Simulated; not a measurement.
Run report: Ge2Si, single-point calculation (part 1 of 2)

The run: single-point calculation of Ge2Si (slab, 3 atoms in the cell). Method and program: DFT PBE+D3(BJ), scalar-relativistic, plane waves, PAW, PAW set soft_1, spin-polarised.

Figures and captions count atoms from 1; the log counts them from 0 in places.

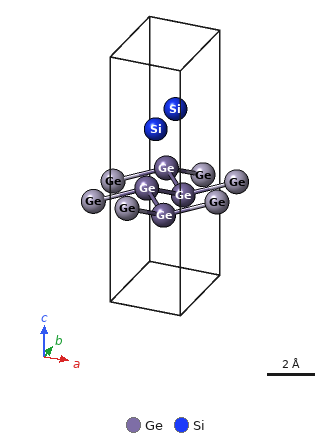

*The structure (ball-and-stick view of the 1 × 2 repeat of the cell, with the vacuum cut short, seen slightly off an axis; neighbours outside the cell are drawn fainter). An atom can appear more than once, as a periodic image.*

Input file:
```yaml
crystal:
  lattice:
    - [4.0226895311, 0.0, 0.0]
    - [-2.0113447656, 3.4837513255, 0.0]
    - [0.0, 0.0, 17.6842610258]
  atoms:
    - { symbol: Ge, position: [0.3333333333, 0.6666666667, 0.2648830516] }
    - { symbol: Ge, position: [0.6666666667, 0.3333333333, 0.2261898303] }
    - { symbol: Si, position: [0.5555555556, 1.3333333333, 0.4345254243], spin: 2.0 }
basis:
  ecutwfc: 420
kpoints:
  mp_grid: { grid: [9, 9, 1] }
hamiltonian:
  xc: pbe
  pseudopotentials: { kind: paw, paw: { folder: soft_1 } }
  dispersion: d3bj
scf:
  occupations: { method: gaussian, width: 0.1 }
output:
  forces: true
  eigenvalues: true
  populations: true
  write_density: true
  write_potential: true
  elf: true
  volumetric_format: npy
magnetization:
  spin_polarized: true
efield:
  axis: 3
  dipole_correction: true
  ramp_width: 0.04
```

Command:
```bash
dft run input.yaml --threads 1 --pin off --max-ram 3072MiB --backend cpu --events-out ev --progress --plain --runs-dir out
```

The program's output:
```
Engine: dft, aarch64-unknown-linux-gnu
Pseudopotentials: kind: paw
Pseudopotential: Ge, paw, valence charge 14, recommended cutoff 420 eV (normal), [file]
Pseudopotential: Si, paw, valence charge 4, recommended cutoff 420 eV (normal), [file]
Functional definition: PBE
  parameter kappa = 0.804
  parameter beta = 0.06672455060314922
  exchange = pbe_x(kappa = kappa, mu = beta*pi^2/3)
  correlation = pbe_c(beta = beta)
Crystal: 3 atoms, lattice volume = 247.828 Å³
Basis set: ecut = 420 eV, 4895 PW (Γ), exchange–correlation on 54×54×240 points (8 copies of the dense FFT grid, shifted against one another)
Bands: 21, of which v1, the nominal top of the filled ones, is band 16 counted from 1 (15 counted from 0)
Symmetry: 1 space group operations
k-points: 41 of 81 (time reversal used)
Non-local potential: Ge, projectors of the file, l = 0: 2, l = 1: 2, l = 2: 3, l = 3: 1
Non-local potential: Si, projectors of the file, l = 0: 2, l = 1: 2, l = 2: 1
PAW form: soft (Blöchl's): semilocal exchange-correlation on the pseudo side does not see the compensation charge
PAW one-centre angular grid: Ge, 590 points (default); XC on 64 Gauss nodes
PAW one-centre angular grid: Si, 110 points (default); XC on 64 Gauss nodes
Starting moments: Σ|m| = 2 μB on 1 of 3 sites
Initial wavefunctions: pseudopotential atomic-orbital guess
Functional: x = pbe(κ = 0.804, μ = 0.2195149727645171), c = pbe(β = 0.06672455060314922)
SCF iter   1: F=—  HF=-9222.453330 eV  |F-HF|=—  |Δ(HF+E_count)|=         —  Δρ=1.30e-2 (↑1.30e-2 ↓8.67e-3)  dr2=2.90e0  dr2_m=1.41e-1  M=0.913 μB ∫|m|=1.059 μB  β_m=0.30  ethr=3.10e-3  p=-0.000 e·Å  D=-3.23e-7 V/Å  ΔV_dip=0.00 eV  dr2_dipole=7.19e-1  V_vac-E_F(+/−)=4.86/4.86 eV  ⟨swp⟩=7.3  Hψ=9351  notcnv=0
efield: sawtooth ramp at fractional position 0.8104 (placed from the atoms, in the widest stretch of the axis that holds none; the zero of the levels goes with the place), width 0.0400; the density the first Hamiltonian is built on has a dipole p = -0.000 e·Å; the dipole correction subtracts the counter field D = -3.23e-7 V/Å, which shifts the + side's vacuum level by +0.00 eV against the − side's; the planar-averaged density in the ramp window peaks in size at 2.9e-7 e/Å³
preconditioner: auto → LDOS  [metal: Δε(μ)=0.005 eV  Ē_g=7.190 eV  σ=0.100 eV  W_gap=0.03  n_scr=40 (ndim 8)  ℏωp=8.2 eV  f_vac=0.565  D(μ)=2.72/eV (n_scr^D=6)]
spin=Collinear: LDOS preconditioning applied to the charge; magnetization (m = ρ↑ − ρ↓) channel mixes plain (no charge-response kernel on spin).
SCF iter   2: F=—  HF=-9222.442611 eV  |F-HF|=—  |Δ(HF+E_count)|=   1.07e-2  Δρ=9.94e-3 (↑9.94e-3 ↓6.31e-3)  dr2=1.69e0  dr2_m=8.50e-2  M=0.796 μB ∫|m|=0.954 μB  β_m=0.30  ethr=3.10e-3  p=-0.002 e·Å  D=-1.55e-3 V/Å  ΔV_dip=0.03 eV  dr2_dipole=4.30e-1  V_vac-E_F(+/−)=4.69/4.66 eV  ⟨swp⟩=1.3  Hψ=2408  notcnv=0  defer=1  κ⁻¹=1.0e0(r=1)
SCF iter   3: F=—  HF=-9222.360129 eV  |F-HF|=—  |Δ(HF+E_count)|=   8.25e-2  Δρ=5.28e-3 (↑5.28e-3 ↓4.66e-3)  dr2=4.07e-2  dr2_m=4.76e-2  M=0.723 μB ∫|m|=0.885 μB  β_m=0.30  ethr=3.10e-3  p=-0.006 e·Å  D=-4.06e-3 V/Å  ΔV_dip=0.07 eV  dr2_dipole=2.14e-3  V_vac-E_F(+/−)=4.25/4.18 eV  ⟨swp⟩=2.9  Hψ=2775  notcnv=0  defer=8  κ⁻¹=1.2e-3(r=2)
SCF iter   4: F=—  HF=-9222.408500 eV  |F-HF|=—  |Δ(HF+E_count)|=   4.84e-2  Δρ=3.88e-3 (↑3.88e-3 ↓3.49e-3)  dr2=9.48e-3  dr2_m=2.87e-2  M=0.688 μB ∫|m|=0.813 μB  β_m=0.30  ethr=1.27e-4  p=-0.004 e·Å  D=-2.89e-3 V/Å  ΔV_dip=0.05 eV  dr2_dipole=5.39e-5  V_vac-E_F(+/−)=4.19/4.13 eV  ⟨swp⟩=3.2  Hψ=3847  notcnv=0  defer=36  κ⁻¹=8.8e-4(r=3)
SCF iter   5: F=—  HF=-9222.440123 eV  |F-HF|=—  |Δ(HF+E_count)|=   3.16e-2  Δρ=3.05e-3 (↑3.05e-3 ↓2.74e-3)  dr2=2.74e-3  dr2_m=1.86e-2  M=0.640 μB ∫|m|=0.744 μB  β_m=0.30  ethr=2.96e-5  p=-0.003 e·Å  D=-2.33e-3 V/Å  ΔV_dip=0.04 eV  dr2_dipole=4.90e-6  V_vac-E_F(+/−)=4.15/4.11 eV  ⟨swp⟩=2.0  Hψ=2125  notcnv=0  defer=36  κ⁻¹=1.4e-4(r=4)
SCF iter   6: F=—  HF=-9222.461233 eV  |F-HF|=—  |Δ(HF+E_count)|=   2.11e-2  Δρ=2.57e-3 (↑2.57e-3 ↓2.40e-3)  dr2=1.18e-3  dr2_m=1.39e-2  M=0.569 μB ∫|m|=0.664 μB  β_m=0.30  ethr=8.57e-6  p=-0.004 e·Å  D=-2.83e-3 V/Å  ΔV_dip=0.05 eV  dr2_dipole=3.92e-5  V_vac-E_F(+/−)=4.14/4.09 eV  ⟨swp⟩=3.0  Hψ=3097  notcnv=0  defer=36  κ⁻¹=2.4e-5(r=5)
SCF iter   7: F=—  HF=-9222.478079 eV  |F-HF|=—  |Δ(HF+E_count)|=   1.68e-2  Δρ=2.26e-3 (↑2.26e-3 ↓2.13e-3)  dr2=4.66e-4  dr2_m=1.09e-2  M=0.499 μB ∫|m|=0.587 μB  β_m=0.30  ethr=3.69e-6  p=-0.005 e·Å  D=-3.38e-3 V/Å  ΔV_dip=0.06 eV  dr2_dipole=6.17e-6  V_vac-E_F(+/−)=4.14/4.08 eV  ⟨swp⟩=2.0  Hψ=2058  notcnv=0  defer=36  κ⁻¹=4.7e-6(r=6)
SCF iter   8: F=—  HF=-9222.491664 eV  |F-HF|=—  |Δ(HF+E_count)|=   1.36e-2  Δρ=1.95e-3 (↑1.95e-3 ↓1.88e-3)  dr2=1.99e-4  dr2_m=8.32e-3  M=0.442 μB ∫|m|=0.521 μB  β_m=0.78  ethr=1.46e-6  p=-0.006 e·Å  D=-4.06e-3 V/Å  ΔV_dip=0.07 eV  dr2_dipole=6.17e-6  V_vac-E_F(+/−)=4.15/4.08 eV  ⟨swp⟩=2.0  Hψ=2084  notcnv=0  defer=36
Mixer restart at iter 8: flushing history
spin-set hold released at iteration 8 (site moments contracting): the magnetisation degrees of freedom join the quasi-Newton model from the next iteration; the mixer history was flushed
SCF iter   9: F=—  HF=-9222.516245 eV  |F-HF|=—  |Δ(HF+E_count)|=   2.46e-2  Δρ=1.26e-3 (↑1.24e-3 ↓1.26e-3)  dr2=2.44e-3  dr2_m=3.39e-3  M=0.321 μB ∫|m|=0.380 μB  β_m=0.61  ethr=6.23e-7  p=-0.006 e·Å  D=-4.12e-3 V/Å  ΔV_dip=0.07 eV  dr2_dipole=2.62e-4  V_vac-E_F(+/−)=4.18/4.11 eV  ⟨swp⟩=3.0  Hψ=2965  notcnv=0  defer=32
density mixer auto → msr1: a metal under ldos (density of states about μ 0.98 of a free-electron gas's, 40 screened modes)
SCF iter  10: F=—  HF=-9222.523002 eV  |F-HF|=—  |Δ(HF+E_count)|=   6.76e-3  Δρ=9.35e-4 (↑9.35e-4 ↓9.03e-4)  dr2=1.56e-3  dr2_m=1.80e-3  M=0.268 μB ∫|m|=0.316 μB  β_m=0.80  ethr=6.23e-7  p=-0.006 e·Å  D=-4.30e-3 V/Å  ΔV_dip=0.08 eV  dr2_dipole=6.39e-5  V_vac-E_F(+/−)=4.18/4.10 eV  ⟨swp⟩=2.0  Hψ=2429  notcnv=0  defer=32
SCF iter  11: F=—  HF=-9222.532769 eV  |F-HF|=—  |Δ(HF+E_count)|=   9.77e-3  Δρ=3.41e-4 (↑3.22e-4 ↓3.41e-4)  dr2=4.70e-4  dr2_m=2.19e-4  M=0.118 μB ∫|m|=0.144 μB  β_m=0.90  ethr=6.23e-7  p=-0.005 e·Å  D=-3.66e-3 V/Å  ΔV_dip=0.06 eV  dr2_dipole=1.75e-4  V_vac-E_F(+/−)=4.13/4.06 eV  ⟨swp⟩=3.5  Hψ=3079  notcnv=0  defer=32
SCF iter  12: F=—  HF=-9222.534721 eV  |F-HF|=—  |Δ(HF+E_count)|=   1.95e-3  Δρ=2.46e-4 (↑2.24e-4 ↓2.46e-4)  dr2=1.26e-4  dr2_m=1.20e-4  M=0.061 μB ∫|m|=0.083 μB  β_m=0.95  ethr=6.23e-7  p=-0.004 e·Å  D=-2.80e-3 V/Å  ΔV_dip=0.05 eV  dr2_dipole=4.95e-5  V_vac-E_F(+/−)=4.11/4.06 eV  ⟨swp⟩=3.0  Hψ=3148  notcnv=0  defer=32
SCF iter  13: F=—  HF=-9222.536105 eV  |F-HF|=—  |Δ(HF+E_count)|=   1.38e-3  Δρ=1.20e-4 (↑1.20e-4 ↓1.14e-4)  dr2=7.87e-5  dr2_m=1.87e-5  M=0.015 μB ∫|m|=0.026 μB  β_m=0.80  ethr=3.92e-7  p=-0.003 e·Å  D=-1.92e-3 V/Å  ΔV_dip=0.03 eV  dr2_dipole=1.23e-5  V_vac-E_F(+/−)=4.10/4.06 eV  ⟨swp⟩=3.0  Hψ=3362  notcnv=0  defer=32
SCF iter  14: F=—  HF=-9222.536166 eV  |F-HF|=—  |Δ(HF+E_count)|=   6.11e-5  Δρ=5.80e-5 (↑5.80e-5 ↓5.39e-5)  dr2=7.72e-6  dr2_m=6.41e-6  M=0.009 μB ∫|m|=0.016 μB  β_m=0.90  ethr=2.46e-7  p=-0.003 e·Å  D=-1.83e-3 V/Å  ΔV_dip=0.03 eV  dr2_dipole=2.16e-6  V_vac-E_F(+/−)=4.10/4.06 eV  ⟨swp⟩=2.0  Hψ=3022  notcnv=0  defer=32
SCF iter  15: F=—  HF=-9222.536218 eV  |F-HF|=—  |Δ(HF+E_count)|=   5.20e-5  Δρ=2.69e-5 (↑2.02e-5 ↓2.69e-5)  dr2=3.95e-6  dr2_m=1.06e-6  M=0.004 μB ∫|m|=0.007 μB  β_m=0.88  ethr=2.41e-8  p=-0.003 e·Å  D=-1.91e-3 V/Å  ΔV_dip=0.03 eV  dr2_dipole=6.55e-7  V_vac-E_F(+/−)=4.10/4.06 eV  ⟨swp⟩=4.0  Hψ=3440  notcnv=0  defer=32
SCF iter  16: F=—  HF=-9222.536227 eV  |F-HF|=—  |Δ(HF+E_count)|=   8.86e-6  Δρ=1.20e-5 (↑8.31e-6 ↓1.20e-5)  dr2=1.26e-6  dr2_m=1.58e-7  M=0.001 μB ∫|m|=0.002 μB  β_m=0.94  ethr=1.23e-8  p=-0.003 e·Å  D=-1.91e-3 V/Å  ΔV_dip=0.03 eV  dr2_dipole=1.34e-7  V_vac-E_F(+/−)=4.10/4.06 eV  ⟨swp⟩=3.0  Hψ=2287  notcnv=0  defer=32
SCF iter  17: F=—  HF=-9222.536228 eV  |F-HF|=—  |Δ(HF+E_count)|=   1.24e-6  Δρ=3.07e-6 (↑3.07e-6 ↓3.02e-6)  dr2=9.80e-8  dr2_m=1.68e-8  M=0.000 μB ∫|m|=0.001 μB  β_m=0.97  ethr=3.13e-10  p=-0.003 e·Å  D=-1.93e-3 V/Å  ΔV_dip=0.03 eV  dr2_dipole=1.61e-8  V_vac-E_F(+/−)=4.10/4.06 eV  ⟨swp⟩=13.7  Hψ=13549  notcnv=0
SCF iter  18: F=—  HF=-9222.536228 eV  |F-HF|=—  |Δ(HF+E_count)|=   1.21e-7  Δρ=1.61e-6 (↑1.61e-6 ↓1.55e-6)  dr2=1.35e-8  dr2_m=4.16e-9  M=0.000 μB ∫|m|=0.000 μB  β_m=0.87  ethr=3.06e-10  p=-0.003 e·Å  D=-1.94e-3 V/Å  ΔV_dip=0.03 eV  dr2_dipole=6.67e-10  V_vac-E_F(+/−)=4.10/4.06 eV  ⟨swp⟩=9.8  Hψ=11019  notcnv=0
SCF iter  19: F=—  HF=-9222.536228 eV  |F-HF|=—  |Δ(HF+E_count)|=   1.26e-8  Δρ=1.03e-6 (↑1.03e-6 ↓1.02e-6)  dr2=5.68e-10  dr2_m=2.32e-9  M=0.000 μB ∫|m|=0.000 μB  β_m=0.94  ethr=4.22e-11  p=-0.003 e·Å  D=-1.94e-3 V/Å  ΔV_dip=0.03 eV  dr2_dipole=4.61e-11  V_vac-E_F(+/−)=4.10/4.06 eV  ⟨swp⟩=8.5  Hψ=9997  notcnv=0
SCF iter  20: F=—  HF=-9222.536228 eV  |F-HF|=—  |Δ(HF+E_count)|=   1.94e-8  Δρ=5.34e-7 (↑4.96e-7 ↓5.34e-7)  dr2=1.09e-9  dr2_m=4.50e-10  M=0.000 μB ∫|m|=0.000 μB  β_m=0.80  ethr=1.77e-12  p=-0.003 e·Å  D=-1.94e-3 V/Å  ΔV_dip=0.03 eV  dr2_dipole=3.42e-13  V_vac-E_F(+/−)=4.10/4.06 eV  ⟨swp⟩=8.9  Hψ=10342  notcnv=0
SCF iter  21: F=—  HF=-9222.536228 eV  |F-HF|=—  |Δ(HF+E_count)|=   3.49e-9  Δρ=1.69e-7 (↑1.69e-7 ↓1.61e-7)  dr2=9.19e-11  dr2_m=5.07e-11  M=0.000 μB ∫|m|=0.000 μB  β_m=0.81  ethr=1.77e-12  p=-0.003 e·Å  D=-1.94e-3 V/Å  ΔV_dip=0.03 eV  dr2_dipole=1.37e-12  V_vac-E_F(+/−)=4.10/4.06 eV  ⟨swp⟩=8.4  Hψ=9330  notcnv=0
SCF iter  22: F=-9222.536228 eV  HF=-9222.536228 eV  |F-HF|=1.46e-11  |Δ(HF+E_count)|=  3.80e-10  Δρ=5.01e-8 (↑5.01e-8 ↓4.83e-8)  dr2=8.01e-12  dr2_m=4.48e-12  M=0.000 μB ∫|m|=0.000 μB  ethr=1.00e-12  p=-0.003 e·Å  D=-1.94e-3 V/Å  ΔV_dip=0.03 eV  dr2_dipole=1.08e-12  V_vac-E_F(+/−)=4.10/4.06 eV  ⟨swp⟩=7.2  Hψ=8084  notcnv=0
SCF 1 converged in 22 iterations: F = -9222.536228 eV  dr2 = 8.01e-12
  greatest PAW one-centre occupation: 0.998 electrons in one spin orbital (limit 2), on the Ge atom at site 0 (counted from 0), in its partial waves of l = 2
```

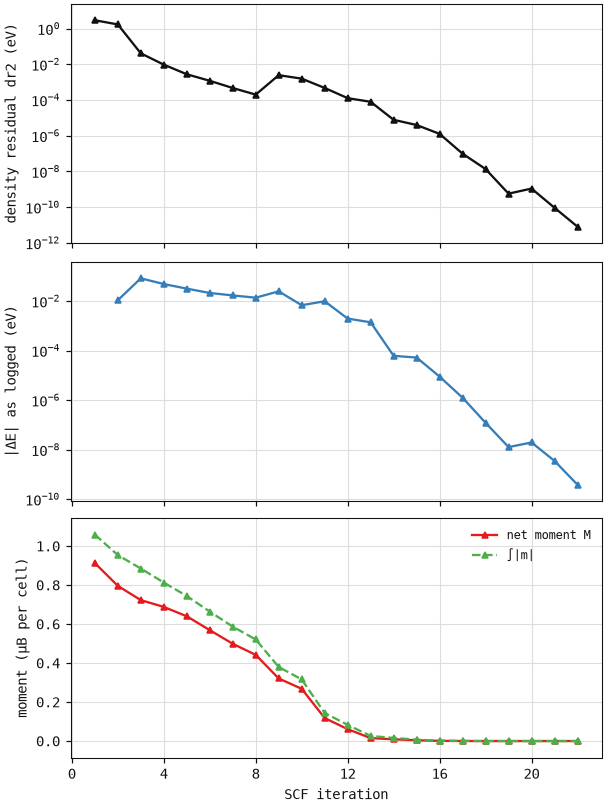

*Convergence of the self-consistent field: density residual dr2, size of the energy change and magnetic moment against the SCF iteration.*

The residual comes down, with one marked jump up, by a factor of about 10, at step 9. The net moment goes from 0.9 to 0.0 μB per cell, and ∫|m| falls to zero.

Cost: the PBE+D3(BJ) single point behind this (3 atoms in its input) took 1.7 min of wall time on one thread of Arm Neoverse V1, with a peak memory of 0.61 GiB. The host was shared, so the time is rough. The program was a development build.
